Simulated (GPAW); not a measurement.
# Near-edge structure at the Be K edge of Be (Beryllium, P6_3/mmc)

What does one-electron theory with a core hole give for the Be K edge of Be (Beryllium, P6_3/mmc)?

Main program and level: GPAW 26.7.0; X-ray absorption from dipole matrix elements to empty bands, plane-wave PAW revPBE.

## Step 1: The starting structure

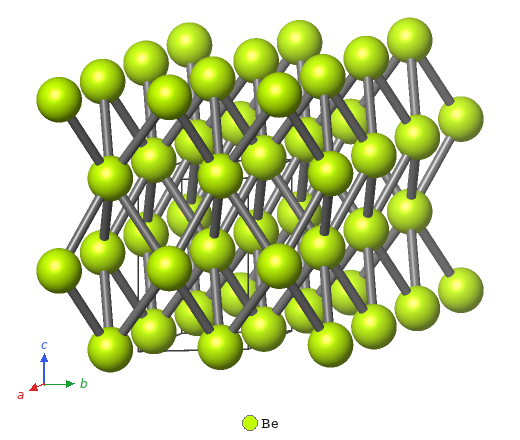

The cell as given, slightly off an axis (beryllium green). 4×3×2 cells are drawn.

Coordinates:

```
Be
1.0
     2.28530    0.00000    0.00000
    -1.14265    1.97913    0.00000
     0.00000    0.00000    3.58420
Be
2
Direct
  0.66667 0.33333 0.75000
  0.33333 0.66667 0.25000
```

## Step 2: Ground state of the crystal

The ground state comes first: it tells whether the system has a gap, which decides how the excited electron is treated.

Input file scf.py:

```python
import numpy as np
from ase import Atoms
from ase.parallel import parprint, paropen
from gpaw import GPAW, PW, FermiDirac, Mixer, MixerDif, setup_paths
from gpaw.test import gen
setup_paths.insert(0, '.')
gen('Be', name='nch1s', xcname='revPBE', corehole=(1, 0, 0), write_xml=True)
from gpaw.mpi import world
world.barrier()

atoms = Atoms('Be2',
    cell=[[2.2853, 0, 0],
     [-1.14265, 1.97912786, 0],
     [0, 0, 3.5842]],
    scaled_positions=[[0.66666667, 0.33333333, 0.75],
     [0.33333333, 0.66666667, 0.25]],
    pbc=True)
atoms.calc = calc = GPAW(legacy_gpaw=True, mode=PW(430), xc='revPBE', setups={0: 'nch1s'},
    kpts={'size': (12, 12, 7), 'gamma': True}, occupations=FermiDirac(0.05),
    charge=0, mixer=Mixer(0.1, 5, 50), maxiter=150,
    convergence={'density': 0.0001}, txt='scf.txt')
energy = atoms.get_potential_energy() + calc.get_reference_energy()
ef = calc.get_fermi_level()
out = dict(energy=energy, fermi=ef, forces=atoms.get_forces().tolist())
parprint(f'all-electron energy {energy:.4f} eV, Fermi level {ef:.4f} eV')
ev = np.array([[calc.get_eigenvalues(k, s) for k in range(len(calc.get_ibz_k_points()))] for s in range(calc.get_number_of_spins())])
out['homo'], out['lumo'], out['counts'] = ev[ev < ef].max(), ev[ev > ef].min(), sorted(set((ev < ef).sum((0, 2)).tolist()))
out['filled'] = (ev[:, 0] < ef).sum(1).tolist()
import json
with paropen('out.json', 'w') as f:
    json.dump(out, f)
```

On the command line:

```sh
OMP_NUM_THREADS=1 mpirun -n 4 gpaw python scf.py
```

Numbers of over 12 decimals in the logs are rounded to 6 here.

What it wrote:

```text
Input parameters:
  convergence: {density: 0.0001}
  kpts: {gamma: True,
         size: (12, 12, 7)}
  maxiter: 150
  mixer: {backend: pulay,
          beta: 0.1,
          method: separate,
          nmaxold: 5,
          weight: 50}
  mode: {ecut: 430.0,
         name: pw}
  occupations: {fixmagmom: False,
                name: fermi-dirac,
                width: 0.05}
  setups: {0: nch1s}
  xc: revPBE

Initialize ...

[... PAW data sets ...]

Reference energy: -798.246388  # eV

Spin-paired calculation

[... convergence settings ...]
Symmetries present (total): 2
  [... symmetry matrices ...]

1008 k-points: 12 x 12 x 7 Monkhorst-Pack grid + [1/24,1/24,0.000000]
277 k-points in the irreducible part of the Brillouin zone
       k-points in crystal coordinates                weights
   0:    -0.00000000   -0.00000000    0.00000000          1/1008
   1:    -0.00000000   -0.00000000    0.14285714          2/1008
   2:    -0.00000000   -0.00000000    0.28571429          2/1008
   3:    -0.00000000   -0.00000000    0.42857143          2/1008
   4:    -0.00000000    0.08333333   -0.42857143          2/1008
   5:    -0.00000000    0.08333333   -0.28571429          2/1008
   6:    -0.00000000    0.08333333   -0.14285714          2/1008
   7:    -0.00000000    0.08333333    0.00000000          2/1008
   8:    -0.00000000    0.08333333    0.14285714          2/1008
   9:    -0.00000000    0.08333333    0.28571429          2/1008
          ...
 276:     0.50000000    0.50000000    0.42857143          4/1008

Wave functions: Plane wave expansion
  Cutoff energy: 430.000 eV
  Number of coefficients (min, max): 313, 338
  Pulay-stress correction: 0.000000 eV/Ang^3 (de/decut=0.000000)
  Using FFTW library
  Wavefunction extrapolation:
    Improved wavefunction reuse through dual PAW basis

Occupation numbers: Fermi-Dirac:
  width: 0.0500  # eV

Eigensolver
   Davidson(niter=2)

Densities:
  Coarse grid: 12*12*18 grid
  Fine grid: 24*24*36 grid
  Total Charge: 0.000000

Density mixing:
  Method: separate
  Backend: pulay
  Linear mixing parameter: 0.1
  old densities: 5
  Width of damping distribution: 1.1
  Damping of long wavelength oscillations: 50

[... Hamiltonian set-up ...]
Number of atoms: 2
Number of atomic orbitals: 8
Number of bands in calculation: 7
Number of valence electrons: 4
Bands to converge: occupied

... initialized

Initializing position-dependent things.

Density initialized from atomic densities
Creating initial wave functions:
  7 bands from LCAO basis set

          Be

        Be

Atomic positions and initial magnetic moments

Positions:
   0 Be     1.142650    0.659709    2.688150    ( 0.0000,  0.0000,  0.0000)
   1 Be    -0.000000    1.319419    0.896050    ( 0.0000,  0.0000,  0.0000)

Unit cell:
           periodic     x           y           z      points  spacing
  1. axis:    yes    2.285300    0.000000    0.000000    12     0.1649
  2. axis:    yes   -1.142650    1.979128    0.000000    12     0.1649
  3. axis:    yes    0.000000    0.000000    3.584200    18     0.1991

  Lengths:   2.285300   2.285300   3.584200
  Angles:   90.000000  90.000000 120.000000

Effective grid spacing dv^(1/3) = 0.1842

iter:   1    -6.898250
iter:   2    -6.901021   -2.35  -1.32
iter:   3    -6.916615   -2.92  -1.36
iter:   4    -6.916677   -5.48  -2.12
iter:   5    -6.916747c  -5.86  -2.64
iter:   6    -6.916754c  -7.41c -3.17
iter:   7    -6.916757c  -6.97  -3.26
iter:   8    -6.916757c  -9.19c -4.48c

Converged after 8 iterations.

Dipole moment: (0.000600, -0.000346, -0.002300) |e|*Ang

Energy contributions relative to reference atoms: (reference = -798.246388)

Kinetic:         +5.572144
Potential:       -2.332917
External:        +0.000000
XC:             -10.100602
Entropy (-ST):   -0.000962
Local:           -0.054902
SIC:             +0.000000
--------------------------
Free energy:     -6.917238
Extrapolated:    -6.916757

Showing only first 2 kpts
 Kpt  Band  Eigenvalues  Occupancy
  0     0     -3.91120    2.00000
  0     1      3.03790    2.00000
  0     2      8.43777    0.00000
  0     3     23.14303    0.00000

  1     0     -3.73384    2.00000
  1     1      2.09386    2.00000
  1     2      9.79064    0.00000
  1     3     23.30407    0.00000

Fermi level: 7.78870

No gap
No difference between direct/indirect transitions

Forces in eV/Ang:
  0 Be    0.00000    0.00000   -0.00000
  1 Be    0.00000   -0.00000    0.00000
Scalar-relativistic atomic revPBE calculation for Be (Beryllium, Z=4)
Core hole in 1s state (1s occupation: 2.0)
300 radial gridpoints.
|------------------------------------------------|
|------------------------------------------------|
[... the atom generator's iteration count ...]

Energy contributions:
-------------------------
Kinetic:      +14.600955
XC:            -2.758124
Potential:    -26.510339
-------------------------
Total:        -14.667508

state      eigenvalue         ekin         rmax
-----------------------------------------------
1s^2.0 :    -3.908084     6.743683        0.266
2s^2.0 :    -0.206333     0.556794        2.051
2p^0.0 :    -0.073259     0.352509        2.313
-----------------------------------------------
(units: Bohr and Hartree)

Generating PAW setup
Kinetic energy of the core from tauc = 13.490244
Cutoffs:
rc(s)=1.500
rc(p)=1.500
rc(d)=1.500
rc(vbar)=1.350
rc(comp)=1.500
rc(nct)=1.500

Kinetic energy of the core states: 13.487367
Charge: 0.0
Core electrons: 2.0
Valence electrons: 2.0
Pseudo-core charge: 0.137330
Shape function alpha=4.444
Pseudo-electron charge 2.132417
state    eigenvalue         norm
--------------------------------
2s(2) :    -0.206333     0.997543
*s    :     0.793667
2p(0) :    -0.073259     0.990116
*p    :     0.926741
*d    :     0.000000
--------------------------------

Diagonalizing with gridspacing h=0.050

state   all-electron     PAW
-------------------------------
2s:      -0.206333    -0.206404
2p:      -0.073259    -0.073334
*d:                    0.036650
*f:                    0.069453
-------------------------------
all-electron energy -805.1631 eV, Fermi level 7.7887 eV
```

The job ended after 4 s (4 MPI ranks of Arm Neoverse V2, shared host; peak memory 0.16 GiB).

The mesh shows no gap, so the system is treated as a metal and the core electron is put at the Fermi level (neutral cell).

## Step 3: Spectrum without a core hole, Be atom 1

This cheap baseline ignores the attraction of the hole: it shows the absorber's empty states as they are in the ground state. The data set with a hole of occupation 0 only carries the core orbital.

The absorber has 6 Be at 2.23 Å and 6 Be at 2.29 Å (anticuboctahedral, as in hcp, site symmetry -6m2).

Input file xas.py:

```python
import numpy as np
from ase import Atoms
from ase.parallel import parprint, paropen
from gpaw import GPAW, PW, FermiDirac, Mixer, MixerDif, setup_paths
from gpaw.test import gen
setup_paths.insert(0, '.')
gen('Be', name='nch1s', xcname='revPBE', corehole=(1, 0, 0), write_xml=True)
from gpaw.mpi import world
world.barrier()

atoms = Atoms('Be2',
    cell=[[2.2853, 0, 0],
     [-1.14265, 1.97912786, 0],
     [0, 0, 3.5842]],
    scaled_positions=[[0.66666667, 0.33333333, 0.75],
     [0.33333333, 0.66666667, 0.25]],
    pbc=True)
atoms.calc = calc = GPAW(legacy_gpaw=True, mode=PW(430), xc='revPBE', setups={0: 'nch1s'},
    kpts={'size': (17, 17, 10), 'gamma': True}, occupations=FermiDirac(0.1),
    charge=0, mixer=Mixer(0.1, 5, 50), maxiter=150,
    convergence={'density': 0.0001}, txt='scf.txt')
energy = atoms.get_potential_energy() + calc.get_reference_energy()
ef = calc.get_fermi_level()
out = dict(energy=energy, fermi=ef, forces=atoms.get_forces().tolist())
parprint(f'all-electron energy {energy:.4f} eV, Fermi level {ef:.4f} eV')
ev = np.array([[calc.get_eigenvalues(k, s) for k in range(len(calc.get_ibz_k_points()))] for s in range(calc.get_number_of_spins())])
out['homo'], out['lumo'], out['counts'] = ev[ev < ef].max(), ev[ev > ef].min(), sorted(set((ev < ef).sum((0, 2)).tolist()))
out['filled'] = (ev[:, 0] < ef).sum(1).tolist()

from ase.units import Ha
from gpaw.xas import dipole_matrix_elements
nb = int(calc.get_number_of_electrons() / 2) + 13
top = nb
nscf = calc.fixed_density(kpts={'size': (15, 15, 9), 'gamma': True},
    convergence={'eigenstates': 1.0}, txt='nscf.txt')
nscf.diagonalize_full_hamiltonian(nbands=nb)
cell = atoms.cell.array
ops = [cell.T @ U.T @ np.linalg.inv(cell.T) for U in nscf.wfs.kd.symmetry.op_scc]
E = np.arange(-25, 34, 0.1)
fwhm = np.interp(E, [4, 25], [0.9, 3.5])
Y, X, zero, highest = 0, 0, 1e9, 1e9
for spin in range(nscf.get_number_of_spins()):
    wfs = nscf.wfs
    A = dipole_matrix_elements(wfs.setups[0])
    eps = np.zeros((wfs.kd.nibzkpts, nb))
    d = np.zeros((3, A.shape[1], wfs.kd.nibzkpts, nb), complex)
    for kpt in wfs.kpt_u:
        if kpt.s == spin and 0 in kpt.P_ani:
            eps[kpt.k] = kpt.eps_n * Ha
            d[:, :, kpt.k] = (kpt.weight * wfs.nspins / 2) ** 0.5 * np.inner(A, kpt.P_ani[0])
    world.sum(eps)
    world.sum(d)
    T = np.einsum('amkn,bmkn->abkn', d, d.conj()).real
    T = sum(np.einsum('ai,ijkn,bj->abkn', R, T, R) for R in ops) / len(ops)
    empty = eps > ef
    zero, highest = min(zero, eps[empty].min()), min(highest, eps[:, top - 1].min())
    lines = [(eps, T, empty)] if spin == 0 else lines + [(eps, T, empty)]
for eps, T, empty in lines:
    f = np.einsum('aakn->akn', T).reshape(3, -1)
    x = eps.ravel() - zero
    w = np.interp(x, E, fwhm) / 2.35482
    g = np.exp(-0.5 * ((E[:, None] - x) / w) ** 2) / (w * (2 * np.pi) ** 0.5)
    Y = Y + (f * empty.ravel()) @ g.T
    X = X + (f * ~empty.ravel()) @ g.T
out.update(E=E.round(2).tolist(), xas=Y.tolist(), xes=X.tolist(), zero=zero, valid=highest - zero, nk=len(eps), nb=nb)
for i in range(0, len(E), 10):
    parprint(f'{E[i]:7.2f}', *(f'{v:10.3e}' for v in Y[:, i]))
import json
with paropen('out.json', 'w') as f:
    json.dump(out, f)
```

On the command line:

```sh
OMP_NUM_THREADS=1 mpirun -n 4 gpaw python xas.py
```

What it wrote:

```text
Input parameters:
  convergence: {density: 0.0001}
  kpts: {gamma: True,
         size: (17, 17, 10)}
  maxiter: 150
  mixer: {backend: pulay,
          beta: 0.1,
          method: separate,
          nmaxold: 5,
          weight: 50}
  mode: {ecut: 430.0,
         name: pw}
  occupations: {fixmagmom: False,
                name: fermi-dirac,
                width: 0.1}
  setups: {0: nch1s}
  xc: revPBE

[...]
*p    :     0.926741
*d    :     0.000000
--------------------------------

Diagonalizing with gridspacing h=0.050

state   all-electron     PAW
-------------------------------
2s:      -0.206333    -0.206404
2p:      -0.073259    -0.073334
*d:                    0.036650
*f:                    0.069453
-------------------------------
all-electron energy -805.1491 eV, Fermi level 7.3321 eV
[...]
32.00  5.675e-04  5.675e-04  5.760e-04
  33.00  5.432e-04  5.432e-04  5.334e-04
[key lines of the parts left out:]
Converged after 8 iterations.
Dipole moment: (0.000614, -0.000355, -0.002307) |e|*Ang
Free energy:     -6.905947
Fermi level: 7.33206
```

Wall time 21 s (4 MPI ranks); peak memory 0.27 GiB; 82 s of CPU time.

The Be K spectrum, Be atom 1, no core hole (energy from the lowest empty level; intensity scaled to a mean of 1 over the first 20 eV; polarised curves are means over the symmetry-equivalent atoms):

```csv
E (eV),isotropic,ε ⊥ c,ε ∥ c
-2.0,0.00,0.00,0.00
-0.5,0.02,0.02,0.03
1.0,0.35,0.39,0.27
2.5,0.66,0.63,0.74
4.0,0.58,0.56,0.61
5.5,0.57,0.59,0.53
7.0,0.86,0.91,0.76
8.5,0.89,0.93,0.81
10.0,1.00,1.10,0.80
11.5,0.98,1.10,0.74
13.0,1.17,1.24,1.04
14.5,1.90,1.76,2.18
16.0,2.07,1.86,2.49
17.5,1.35,1.36,1.33
19.0,0.75,0.75,0.73
20.5,0.50,0.44,0.61
22.0,0.57,0.54,0.63
23.5,0.58,0.61,0.53
25.0,0.47,0.52,0.35
26.5,0.42,0.48,0.31
```

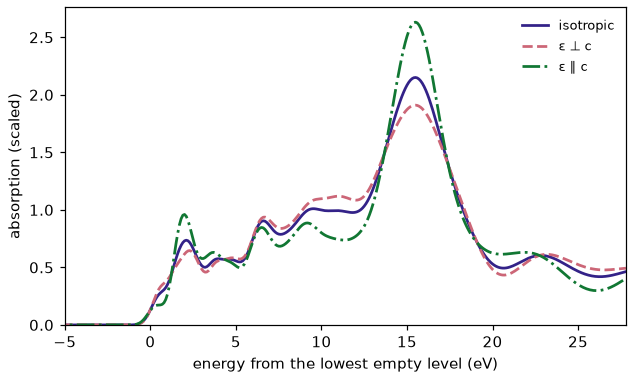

The Be K edge, Be atom 1, no core hole: main maxima at 2.1, 6.6 and 15.5 eV.

Main maxima below 24 eV (height): 2.1 eV (0.74), 6.6 eV (0.91), 15.5 eV (2.15) and 22.8 eV (0.60). A K edge sees empty p states on the absorber.

The same matrix elements for filled bands give the Be K emission of Be atom 1 (ground-state approximation; energy from the lowest empty level, largest value 1):

```csv
E (eV),emission
-24.0,0.00
-22.5,0.00
-21.0,0.00
-19.5,0.00
-18.0,0.00
-16.5,0.00
-15.0,0.00
-13.5,0.00
-12.0,0.00
-10.5,0.03
-9.0,0.14
-7.5,0.29
-6.0,0.50
-4.5,0.79
-3.0,0.99
-1.5,0.73
0.0,0.08
1.5,0.00
3.0,0.00
```

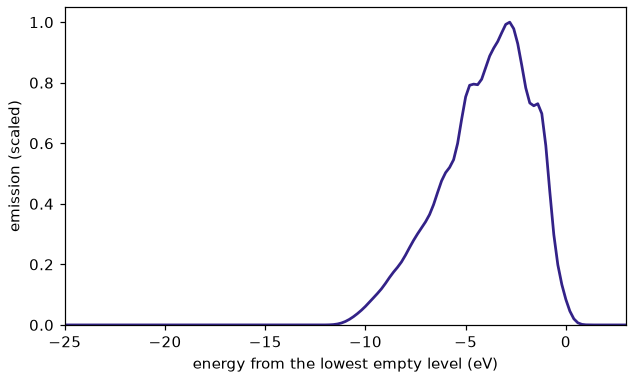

X-ray emission from the filled bands.

Emission maxima: -2.8 eV (1.00).

## Step 4: Reference energy of the supercell

The photon energy needs a difference of total energies, so the cell and mesh of the coming hole run are first run without a hole.

Edit scf.py of step 2 so:

```diff
@@ -10,11 +10,41 @@
 
-atoms = Atoms('Be2',
-    cell=[[2.2853, 0, 0],
-     [-1.14265, 1.97912786, 0],
-     [0, 0, 3.5842]],
-    scaled_positions=[[0.66666667, 0.33333333, 0.75],
-     [0.33333333, 0.66666667, 0.25]],
+atoms = Atoms('Be32',
+    cell=[[-4.5706, 3.95825571, -3.5842],
+     [-4.5706, 3.95825571, 3.5842],
+     [4.5706, 3.95825571, 3.5842]],
+    scaled_positions=[[0.70833333, 0.25, 0.20833333],
+     [0.95833333, 0.375, 0.33333333],
+     [0.20833333, 0.5, 0.45833333],
+     [0.20833333, 0.75, 0.20833333],
+     [0.70833333, 0, 0.45833333],
+     [0.45833333, 0.625, 0.58333333],
+     [0.20833333, 0.25, 0.70833333],
+     [0.45833333, 0.875, 0.33333333],
+     [0.95833333, 0.125, 0.58333333],
+     [0.70833333, 0.75, 0.70833333],
+     [0.45833333, 0.375, 0.83333333],
+     [0.95833333, 0.875, 0.83333333],
+     [0.70833333, 0.5, 0.95833333],
+     [0.20833333, 0, 0.95833333],
+     [0.95833333, 0.625, 0.08333333],
+     [0.45833333, 0.125, 0.08333333],
+     [0.04166667, 0.125, 0.16666667],
+     [0.29166667, 0.25, 0.29166667],
+     [0.54166667, 0.375, 0.41666667],
+     [0.54166667, 0.625, 0.16666667],
+     [0.04166667, 0.875, 0.41666667],
+     [0.79166667, 0.5, 0.54166667],
+     [0.54166667, 0.125, 0.66666667],
+     [0.79166667, 0.75, 0.29166667],
+     [0.29166667, 0, 0.54166667],
+     [0.04166667, 0.625, 0.66666667],
+     [0.79166667, 0.25, 0.79166667],
+     [0.29166667, 0.75, 0.79166667],
+     [0.04166667, 0.375, 0.91666667],
+     [0.54166667, 0.875, 0.91666667],
+     [0.29166667, 0.5, 0.04166667],
+     [0.79166667, 0, 0.04166667]],
     pbc=True)
 atoms.calc = calc = GPAW(legacy_gpaw=True, mode=PW(430), xc='revPBE', setups={0: 'nch1s'},
-    kpts={'size': (12, 12, 7), 'gamma': True}, occupations=FermiDirac(0.05),
+    kpts={'size': (5, 5, 5), 'gamma': True}, occupations=FermiDirac(0.1),
     charge=0, mixer=Mixer(0.1, 5, 50), maxiter=150,
```

On the command line:

```sh
OMP_NUM_THREADS=1 mpirun -n 4 gpaw python scf.py
```

What it wrote:

```text
Input parameters:
  convergence: {density: 0.0001}
  kpts: {gamma: True,
         size: (5, 5, 5)}
  maxiter: 150
  mixer: {backend: pulay,
          beta: 0.1,
          method: separate,
          nmaxold: 5,
          weight: 50}
  mode: {ecut: 430.0,
         name: pw}
  occupations: {fixmagmom: False,
                name: fermi-dirac,
                width: 0.1}
  setups: {0: nch1s}
  xc: revPBE

Initialize ...

[...]
--------------------------------
2s(2) :    -0.206333     0.997543
*s    :     0.793667
2p(0) :    -0.073259     0.990116
*p    :     0.926741
*d    :     0.000000
--------------------------------

Diagonalizing with gridspacing h=0.050

state   all-electron     PAW
-------------------------------
2s:      -0.206333    -0.206404
2p:      -0.073259    -0.073334
*d:                    0.036650
*f:                    0.069453
-------------------------------
all-electron energy -12882.0357 eV, Fermi level 7.4213 eV
[key lines of the parts left out:]
Converged after 8 iterations.
Dipole moment: (0.002306, 0.003120, 0.005763) |e|*Ang
Free energy:   -110.130399
Fermi level: 7.42127
```

It took 62 s on 4 MPI ranks; peak memory 0.47 GiB.

Reference energy: -12882.036 eV with the cores included.

(Continued in part 2 of 3.)

[Banner, clock and machine lines of the logs are left out without a mark of their own.]

[Logs are printed without paths, hosts, clocks, repeated set-up lines and the standing remarks that a program may print on its own settings, such as how far it seeks lower states.]

[Hosts, paths, dates, database ids (printed as entryN), source tags and the programs' standing remarks are cut or masked in the printed files.]

[Lists of maxima count a maximum above −3 eV only where it reaches 4 % of the highest in the window and stands out from its surroundings by 2 % of it (1.5 % where it reaches 55 %); shoulders and weaker maxima are passed over, and of the rest the first, up to two pre-edge ones and the few strongest are named.]
